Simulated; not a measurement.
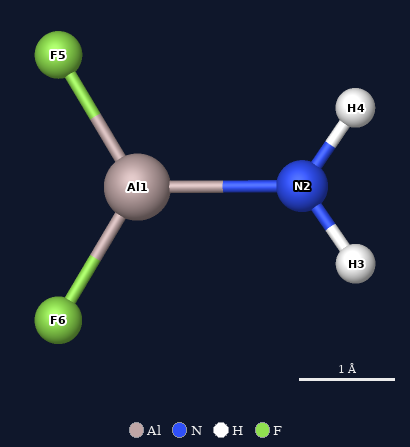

Figure 1. The starting structure (ball-and-stick view, seen at a tilt; atoms are numbered from 1 in the order of the input). Sticks mark near contacts. Bond lengths as drawn: Al–F 1.63 Å, Al–N 1.75 Å and H–N 1.00 Å.

## AlNH₂F₂: molecular dynamics (part 1 of 4)

System: AlNH₂F₂.
Method: RHF/6-31G*.

It belongs to a series of runs on one base structure; here: dynamics from the start. Figures and captions count atoms from 1; the log counts them from 0 in places.

### Log
```
Engine: dft, aarch64-unknown-linux-gnu
Functional definition: HF
  exchange = exact_x
  correlation = 0
664 factors; integrals over basis functions are off by at most 4.0e-4 eV
mean field evaluation 1: about -13509.2087 eV, gradient 4.5e1 eV
mean field evaluation 2: about -13509.2408 eV, gradient 4.6e1 eV
mean field evaluation 4: about -13512.8124 eV, gradient 1.9e0 eV
mean field evaluation 8: about -13512.8317 eV, gradient 2.2e-1 eV
mean field -13512.83188722 eV, -496.5874125289 hartree, gradient 1.6e-5 eV, S^2 0.000000; 0 other end points of the search recorded, 0 dependent functions left out
the calculation of the forces begins
reference -13512.83188722 eV, -496.5874125289 hartree; 20, 20 occupied and 48, 48 virtual orbitals, 664 factors
md step     0: t =     0.00 fs  T =   200.0 K  F+E_penalty+E_count = -13512.83188722 eV  E_kin = 0.103408 eV  conserved = -13512.72847922 eV  (33 SCF iters)
these checks for a lower state are left out or cut short: starts, cluster_reference, orbital_swaps, neighbouring_geometries, increment
664 factors; integrals over basis functions are off by at most 4.1e-4 eV
mean field evaluation 16: about -13512.8285 eV, gradient 7.6e-4 eV
mean field -13512.82846638 eV, -496.5872868153 hartree, gradient 1.8e-5 eV, S^2 0.000000; 0 other end points of the search recorded, 0 dependent functions left out
the calculation of the forces begins
reference -13512.82846638 eV, -496.5872868153 hartree; 20, 20 occupied and 48, 48 virtual orbitals, 664 factors
md step     1: t =     0.50 fs  T =   193.6 K  F+E_penalty+E_count = -13512.82846638 eV  E_kin = 0.100091 eV  conserved = -13512.72837547 eV  (24 SCF iters)
[... from here on the SCF iterations and repeated set-up lines of each step are left out, up to the last step ...]
md step     2: t =     1.00 fs  T =   176.7 K  F+E_penalty+E_count = -13512.81950838 eV  E_kin = 0.091358 eV  conserved = -13512.72815026 eV  (24 SCF iters)
md step     3: t =     1.50 fs  T =   155.8 K  F+E_penalty+E_count = -13512.80847298 eV  E_kin = 0.080562 eV  conserved = -13512.72791064 eV  (24 SCF iters)
md step     4: t =     2.00 fs  T =   138.0 K  F+E_penalty+E_count = -13512.79909251 eV  E_kin = 0.071340 eV  conserved = -13512.72775295 eV  (24 SCF iters)
md step     5: t =     2.50 fs  T =   127.9 K  F+E_penalty+E_count = -13512.79384306 eV  E_kin = 0.066110 eV  conserved = -13512.72773269 eV  (24 SCF iters)
md step     6: t =     3.00 fs  T =   126.1 K  F+E_penalty+E_count = -13512.79304876 eV  E_kin = 0.065196 eV  conserved = -13512.72785295 eV  (24 SCF iters)
md step     7: t =     3.50 fs  T =   129.1 K  F+E_penalty+E_count = -13512.79483204 eV  E_kin = 0.066768 eV  conserved = -13512.72806385 eV  (26 SCF iters)
md step     8: t =     4.00 fs  T =   130.8 K  F+E_penalty+E_count = -13512.79591681 eV  E_kin = 0.067643 eV  conserved = -13512.72827401 eV  (24 SCF iters)
md step     9: t =     4.50 fs  T =   125.2 K  F+E_penalty+E_count = -13512.79308691 eV  E_kin = 0.064710 eV  conserved = -13512.72837724 eV  (24 SCF iters)
md step    10: t =     5.00 fs  T =   109.3 K  F+E_penalty+E_count = -13512.78483580 eV  E_kin = 0.056535 eV  conserved = -13512.72830069 eV  (25 SCF iters)
md step    11: t =     5.50 fs  T =    85.9 K  F+E_penalty+E_count = -13512.77245156 eV  E_kin = 0.044394 eV  conserved = -13512.72805708 eV  (24 SCF iters)
md step    12: t =     6.00 fs  T =    61.9 K  F+E_penalty+E_count = -13512.75975946 eV  E_kin = 0.031997 eV  conserved = -13512.72776259 eV  (24 SCF iters)
md step    13: t =     6.50 fs  T =    45.9 K  F+E_penalty+E_count = -13512.75130712 eV  E_kin = 0.023724 eV  conserved = -13512.72758357 eV  (25 SCF iters)
md step    14: t =     7.00 fs  T =    43.0 K  F+E_penalty+E_count = -13512.74984099 eV  E_kin = 0.022213 eV  conserved = -13512.72762779 eV  (24 SCF iters)
md step    15: t =     7.50 fs  T =    51.9 K  F+E_penalty+E_count = -13512.75468773 eV  E_kin = 0.026822 eV  conserved = -13512.72786552 eV  (24 SCF iters)
md step    16: t =     8.00 fs  T =    65.8 K  F+E_penalty+E_count = -13512.76219855 eV  E_kin = 0.034047 eV  conserved = -13512.72815167 eV  (24 SCF iters)
md step    17: t =     8.50 fs  T =    76.6 K  F+E_penalty+E_count = -13512.76793412 eV  E_kin = 0.039606 eV  conserved = -13512.72832850 eV  (24 SCF iters)
md step    18: t =     9.00 fs  T =    78.8 K  F+E_penalty+E_count = -13512.76907861 eV  E_kin = 0.040759 eV  conserved = -13512.72831946 eV  (24 SCF iters)
md step    19: t =     9.50 fs  T =    72.6 K  F+E_penalty+E_count = -13512.76566519 eV  E_kin = 0.037513 eV  conserved = -13512.72815193 eV  (24 SCF iters)
md step    20: t =    10.00 fs  T =    62.5 K  F+E_penalty+E_count = -13512.76021303 eV  E_kin = 0.032294 eV  conserved = -13512.72791952 eV  (24 SCF iters)
md step    21: t =    10.50 fs  T =    55.3 K  F+E_penalty+E_count = -13512.75630206 eV  E_kin = 0.028574 eV  conserved = -13512.72772814 eV  (24 SCF iters)
md step    22: t =    11.00 fs  T =    56.6 K  F+E_penalty+E_count = -13512.75691275 eV  E_kin = 0.029258 eV  conserved = -13512.72765513 eV  (25 SCF iters)
md step    23: t =    11.50 fs  T =    68.6 K  F+E_penalty+E_count = -13512.76318528 eV  E_kin = 0.035455 eV  conserved = -13512.72773005 eV  (24 SCF iters)
md step    24: t =    12.00 fs  T =    89.0 K  F+E_penalty+E_count = -13512.77394291 eV  E_kin = 0.046014 eV  conserved = -13512.72792854 eV  (24 SCF iters)
md step    25: t =    12.50 fs  T =   112.0 K  F+E_penalty+E_count = -13512.78608732 eV  E_kin = 0.057910 eV  conserved = -13512.72817696 eV  (24 SCF iters)
md step    26: t =    13.00 fs  T =   130.4 K  F+E_penalty+E_count = -13512.79578181 eV  E_kin = 0.067411 eV  conserved = -13512.72837032 eV  (33 SCF iters)
md step    27: t =    13.50 fs  T =   138.7 K  F+E_penalty+E_count = -13512.80010447 eV  E_kin = 0.071694 eV  conserved = -13512.72841019 eV  (24 SCF iters)
md step    28: t =    14.00 fs  T =   135.9 K  F+E_penalty+E_count = -13512.79854867 eV  E_kin = 0.070289 eV  conserved = -13512.72825961 eV  (25 SCF iters)
md step    29: t =    14.50 fs  T =   126.8 K  F+E_penalty+E_count = -13512.79353553 eV  E_kin = 0.065551 eV  conserved = -13512.72798447 eV  (23 SCF iters)
md step    30: t =    15.00 fs  T =   119.2 K  F+E_penalty+E_count = -13512.78934508 eV  E_kin = 0.061606 eV  conserved = -13512.72773876 eV  (24 SCF iters)
md step    31: t =    15.50 fs  T =   120.1 K  F+E_penalty+E_count = -13512.78975032 eV  E_kin = 0.062075 eV  conserved = -13512.72767569 eV  (24 SCF iters)
md step    32: t =    16.00 fs  T =   131.3 K  F+E_penalty+E_count = -13512.79570814 eV  E_kin = 0.067869 eV  conserved = -13512.72783950 eV  (24 SCF iters)
md step    33: t =    16.50 fs  T =   148.1 K  F+E_penalty+E_count = -13512.80469885 eV  E_kin = 0.076567 eV  conserved = -13512.72813141 eV  (24 SCF iters)
md step    34: t =    17.00 fs  T =   162.1 K  F+E_penalty+E_count = -13512.81220892 eV  E_kin = 0.083827 eV  conserved = -13512.72838226 eV  (23 SCF iters)
md step    35: t =    17.50 fs  T =   166.0 K  F+E_penalty+E_count = -13512.81429649 eV  E_kin = 0.085832 eV  conserved = -13512.72846480 eV  (24 SCF iters)
md step    36: t =    18.00 fs  T =   157.1 K  F+E_penalty+E_count = -13512.80957126 eV  E_kin = 0.081215 eV  conserved = -13512.72835642 eV  (23 SCF iters)
md step    37: t =    18.50 fs  T =   138.2 K  F+E_penalty+E_count = -13512.79960633 eV  E_kin = 0.071480 eV  conserved = -13512.72812652 eV  (23 SCF iters)
md step    38: t =    19.00 fs  T =   116.1 K  F+E_penalty+E_count = -13512.78791229 eV  E_kin = 0.060028 eV  conserved = -13512.72788397 eV  (24 SCF iters)
md step    39: t =    19.50 fs  T =    97.7 K  F+E_penalty+E_count = -13512.77825035 eV  E_kin = 0.050524 eV  conserved = -13512.72772646 eV  (24 SCF iters)
md step    40: t =    20.00 fs  T =    87.8 K  F+E_penalty+E_count = -13512.77308156 eV  E_kin = 0.045371 eV  conserved = -13512.72771013 eV  (24 SCF iters)
md step    41: t =    20.50 fs  T =    86.7 K  F+E_penalty+E_count = -13512.77266268 eV  E_kin = 0.044825 eV  conserved = -13512.72783732 eV  (24 SCF iters)
md step    42: t =    21.00 fs  T =    90.8 K  F+E_penalty+E_count = -13512.77500876 eV  E_kin = 0.046953 eV  conserved = -13512.72805625 eV  (23 SCF iters)
md step    43: t =    21.50 fs  T =    93.7 K  F+E_penalty+E_count = -13512.77672960 eV  E_kin = 0.048458 eV  conserved = -13512.72827189 eV  (24 SCF iters)
md step    44: t =    22.00 fs  T =    89.3 K  F+E_penalty+E_count = -13512.77453959 eV  E_kin = 0.046165 eV  conserved = -13512.72837506 eV  (24 SCF iters)
md step    45: t =    22.50 fs  T =    74.8 K  F+E_penalty+E_count = -13512.76695188 eV  E_kin = 0.038660 eV  conserved = -13512.72829215 eV  (24 SCF iters)
md step    46: t =    23.00 fs  T =    52.9 K  F+E_penalty+E_count = -13512.75537053 eV  E_kin = 0.027331 eV  conserved = -13512.72803917 eV  (24 SCF iters)
md step    47: t =    23.50 fs  T =    31.0 K  F+E_penalty+E_count = -13512.74377774 eV  E_kin = 0.016039 eV  conserved = -13512.72773899 eV  (23 SCF iters)
md step    48: t =    24.00 fs  T =    17.9 K  F+E_penalty+E_count = -13512.73681573 eV  E_kin = 0.009252 eV  conserved = -13512.72756333 eV  (24 SCF iters)
md step    49: t =    24.50 fs  T =    18.5 K  F+E_penalty+E_count = -13512.73718027 eV  E_kin = 0.009561 eV  conserved = -13512.72761975 eV  (23 SCF iters)
md step    50: t =    25.00 fs  T =    31.2 K  F+E_penalty+E_count = -13512.74400836 eV  E_kin = 0.016137 eV  conserved = -13512.72787179 eV  (25 SCF iters)
md step    51: t =    25.50 fs  T =    48.9 K  F+E_penalty+E_count = -13512.75342456 eV  E_kin = 0.025258 eV  conserved = -13512.72816646 eV  (23 SCF iters)
md step    52: t =    26.00 fs  T =    62.9 K  F+E_penalty+E_count = -13512.76084636 eV  E_kin = 0.032504 eV  conserved = -13512.72834285 eV  (23 SCF iters)
md step    53: t =    26.50 fs  T =    67.9 K  F+E_penalty+E_count = -13512.76345182 eV  E_kin = 0.035125 eV  conserved = -13512.72832697 eV  (23 SCF iters)
md step    54: t =    27.00 fs  T =    64.2 K  F+E_penalty+E_count = -13512.76137057 eV  E_kin = 0.033219 eV  conserved = -13512.72815173 eV  (34 SCF iters)
md step    55: t =    27.50 fs  T =    56.7 K  F+E_penalty+E_count = -13512.75723764 eV  E_kin = 0.029322 eV  conserved = -13512.72791578 eV  (23 SCF iters)
md step    56: t =    28.00 fs  T =    52.1 K  F+E_penalty+E_count = -13512.75468902 eV  E_kin = 0.026962 eV  conserved = -13512.72772725 eV  (25 SCF iters)
md step    57: t =    28.50 fs  T =    56.1 K  F+E_penalty+E_count = -13512.75666006 eV  E_kin = 0.028997 eV  conserved = -13512.72766356 eV  (24 SCF iters)
md step    58: t =    29.00 fs  T =    70.4 K  F+E_penalty+E_count = -13512.76414645 eV  E_kin = 0.036395 eV  conserved = -13512.72775128 eV  (24 SCF iters)
md step    59: t =    29.50 fs  T =    92.5 K  F+E_penalty+E_count = -13512.77577304 eV  E_kin = 0.047812 eV  conserved = -13512.72796119 eV  (24 SCF iters)
md step    60: t =    30.00 fs  T =   116.1 K  F+E_penalty+E_count = -13512.78826593 eV  E_kin = 0.060052 eV  conserved = -13512.72821384 eV  (25 SCF iters)
md step    61: t =    30.50 fs  T =   134.1 K  F+E_penalty+E_count = -13512.79772430 eV  E_kin = 0.069324 eV  conserved = -13512.72840001 eV  (24 SCF iters)
md step    62: t =    31.00 fs  T =   141.0 K  F+E_penalty+E_count = -13512.80133660 eV  E_kin = 0.072915 eV  conserved = -13512.72842196 eV  (24 SCF iters)
md step    63: t =    31.50 fs  T =   136.6 K  F+E_penalty+E_count = -13512.79886840 eV  E_kin = 0.070618 eV  conserved = -13512.72824994 eV  (24 SCF iters)
md step    64: t =    32.00 fs  T =   125.9 K  F+E_penalty+E_count = -13512.79306078 eV  E_kin = 0.065099 eV  conserved = -13512.72796164 eV  (24 SCF iters)
md step    65: t =    32.50 fs  T =   117.3 K  F+E_penalty+E_count = -13512.78838680 eV  E_kin = 0.060668 eV  conserved = -13512.72771895 eV  (24 SCF iters)
md step    66: t =    33.00 fs  T =   117.8 K  F+E_penalty+E_count = -13512.78857259 eV  E_kin = 0.060901 eV  conserved = -13512.72767144 eV  (24 SCF iters)
md step    67: t =    33.50 fs  T =   128.6 K  F+E_penalty+E_count = -13512.79434597 eV  E_kin = 0.066496 eV  conserved = -13512.72784981 eV  (24 SCF iters)
md step    68: t =    34.00 fs  T =   144.7 K  F+E_penalty+E_count = -13512.80297746 eV  E_kin = 0.074835 eV  conserved = -13512.72814288 eV  (24 SCF iters)
md step    69: t =    34.50 fs  T =   157.8 K  F+E_penalty+E_count = -13512.80994537 eV  E_kin = 0.081565 eV  conserved = -13512.72838035 eV  (24 SCF iters)
md step    70: t =    35.00 fs  T =   160.7 K  F+E_penalty+E_count = -13512.81152091 eV  E_kin = 0.083077 eV  conserved = -13512.72844412 eV  (24 SCF iters)
md step    71: t =    35.50 fs  T =   151.4 K  F+E_penalty+E_count = -13512.80661378 eV  E_kin = 0.078291 eV  conserved = -13512.72832267 eV  (25 SCF iters)
md step    72: t =    36.00 fs  T =   133.3 K  F+E_penalty+E_count = -13512.79701421 eV  E_kin = 0.068923 eV  conserved = -13512.72809156 eV  (24 SCF iters)
md step    73: t =    36.50 fs  T =   113.0 K  F+E_penalty+E_count = -13512.78626705 eV  E_kin = 0.058408 eV  conserved = -13512.72785945 eV  (24 SCF iters)
md step    74: t =    37.00 fs  T =    97.2 K  F+E_penalty+E_count = -13512.77798270 eV  E_kin = 0.050263 eV  conserved = -13512.72771924 eV  (25 SCF iters)
md step    75: t =    37.50 fs  T =    90.2 K  F+E_penalty+E_count = -13512.77435567 eV  E_kin = 0.046634 eV  conserved = -13512.72772136 eV  (24 SCF iters)
md step    76: t =    38.00 fs  T =    91.9 K  F+E_penalty+E_count = -13512.77535567 eV  E_kin = 0.047494 eV  conserved = -13512.72786214 eV  (24 SCF iters)
md step    77: t =    38.50 fs  T =    98.1 K  F+E_penalty+E_count = -13512.77878295 eV  E_kin = 0.050697 eV  conserved = -13512.72808565 eV  (26 SCF iters)
md step    78: t =    39.00 fs  T =   102.3 K  F+E_penalty+E_count = -13512.78116926 eV  E_kin = 0.052873 eV  conserved = -13512.72829585 eV  (24 SCF iters)
md step    79: t =    39.50 fs  T =    98.5 K  F+E_penalty+E_count = -13512.77930364 eV  E_kin = 0.050917 eV  conserved = -13512.72838630 eV  (24 SCF iters)
md step    80: t =    40.00 fs  T =    84.3 K  F+E_penalty+E_count = -13512.77188020 eV  E_kin = 0.043590 eV  conserved = -13512.72829027 eV  (24 SCF iters)
md step    81: t =    40.50 fs  T =    62.8 K  F+E_penalty+E_count = -13512.76048503 eV  E_kin = 0.032453 eV  conserved = -13512.72803171 eV  (24 SCF iters)
md step    82: t =    41.00 fs  T =    41.4 K  F+E_penalty+E_count = -13512.74916695 eV  E_kin = 0.021430 eV  conserved = -13512.72773701 eV  (26 SCF iters)
md step    83: t =    41.50 fs  T =    28.8 K  F+E_penalty+E_count = -13512.74247338 eV  E_kin = 0.014900 eV  conserved = -13512.72757292 eV  (34 SCF iters)
md step    84: t =    42.00 fs  T =    29.6 K  F+E_penalty+E_count = -13512.74292224 eV  E_kin = 0.015286 eV  conserved = -13512.72763644 eV  (24 SCF iters)
md step    85: t =    42.50 fs  T =    41.9 K  F+E_penalty+E_count = -13512.74954664 eV  E_kin = 0.021663 eV  conserved = -13512.72788354 eV  (24 SCF iters)
md step    86: t =    43.00 fs  T =    58.8 K  F+E_penalty+E_count = -13512.75855055 eV  E_kin = 0.030387 eV  conserved = -13512.72816309 eV  (24 SCF iters)
md step    87: t =    43.50 fs  T =    72.1 K  F+E_penalty+E_count = -13512.76558543 eV  E_kin = 0.037262 eV  conserved = -13512.72832326 eV  (24 SCF iters)
md step    88: t =    44.00 fs  T =    76.9 K  F+E_penalty+E_count = -13512.76808269 eV  E_kin = 0.039784 eV  conserved = -13512.72829876 eV  (24 SCF iters)
md step    89: t =    44.50 fs  T =    73.9 K  F+E_penalty+E_count = -13512.76631064 eV  E_kin = 0.038185 eV  conserved = -13512.72812578 eV  (24 SCF iters)
md step    90: t =    45.00 fs  T =    67.6 K  F+E_penalty+E_count = -13512.76287408 eV  E_kin = 0.034973 eV  conserved = -13512.72790069 eV  (24 SCF iters)
md step    91: t =    45.50 fs  T =    64.8 K  F+E_penalty+E_count = -13512.76124221 eV  E_kin = 0.033516 eV  conserved = -13512.72772657 eV  (24 SCF iters)
md step    92: t =    46.00 fs  T =    70.5 K  F+E_penalty+E_count = -13512.76412535 eV  E_kin = 0.036450 eV  conserved = -13512.72767566 eV  (24 SCF iters)
md step    93: t =    46.50 fs  T =    86.2 K  F+E_penalty+E_count = -13512.77231654 eV  E_kin = 0.044545 eV  conserved = -13512.72777127 eV  (24 SCF iters)
md step    94: t =    47.00 fs  T =   108.9 K  F+E_penalty+E_count = -13512.78431376 eV  E_kin = 0.056331 eV  conserved = -13512.72798325 eV  (24 SCF iters)
md step    95: t =    47.50 fs  T =   132.6 K  F+E_penalty+E_count = -13512.79680780 eV  E_kin = 0.068574 eV  conserved = -13512.72823355 eV  (26 SCF iters)
md step    96: t =    48.00 fs  T =   149.9 K  F+E_penalty+E_count = -13512.80593224 eV  E_kin = 0.077516 eV  conserved = -13512.72841604 eV  (24 SCF iters)
md step    97: t =    48.50 fs  T =   155.7 K  F+E_penalty+E_count = -13512.80893015 eV  E_kin = 0.080493 eV  conserved = -13512.72843681 eV  (24 SCF iters)
md step    98: t =    49.00 fs  T =   149.5 K  F+E_penalty+E_count = -13512.80558537 eV  E_kin = 0.077318 eV  conserved = -13512.72826776 eV  (25 SCF iters)
md step    99: t =    49.50 fs  T =   136.6 K  F+E_penalty+E_count = -13512.79859259 eV  E_kin = 0.070607 eV  conserved = -13512.72798510 eV  (23 SCF iters)
these checks for a lower state are left out or cut short: starts, cluster_reference, orbital_swaps, neighbouring_geometries, increment
664 factors; integrals over basis functions are off by at most 3.8e-4 eV
mean field -13512.79233889 eV, -496.5859591547 hartree, gradient 1.9e-5 eV, S^2 0.000000; 0 other end points of the search recorded, 0 dependent functions left out
the calculation of the forces begins
reference -13512.79233889 eV, -496.5859591547 hartree; 20, 20 occupied and 48, 48 virtual orbitals, 664 factors
664 factors; integrals over basis functions are off by at most 3.8e-4 eV
mean field -13512.79233889 eV, -496.5859591547 hartree, gradient 1.9e-5 eV, S^2 0.000000; 1 other end points of the search recorded, 0 dependent functions left out
the calculation of the forces begins
reference -13512.79233889 eV, -496.5859591547 hartree; 20, 20 occupied and 48, 48 virtual orbitals, 664 factors
md step   100: t =    50.00 fs  T =   124.9 K  F+E_penalty+E_count = -13512.79233889 eV  E_kin = 0.064593 eV  conserved = -13512.72774585 eV  (34 SCF iters)
```

Timing: the run behind this (6 atoms in its input) took 58 s (wall time) on one thread of Arm Neoverse V2, with a peak memory of 0.1 GiB. Command: `dft run input.yaml --threads 1 --pin off --max-ram 2048MiB --backend cpu --events-out ev --progress --plain --runs-dir out`. The host was shared, so the time is rough. The program was a development build.
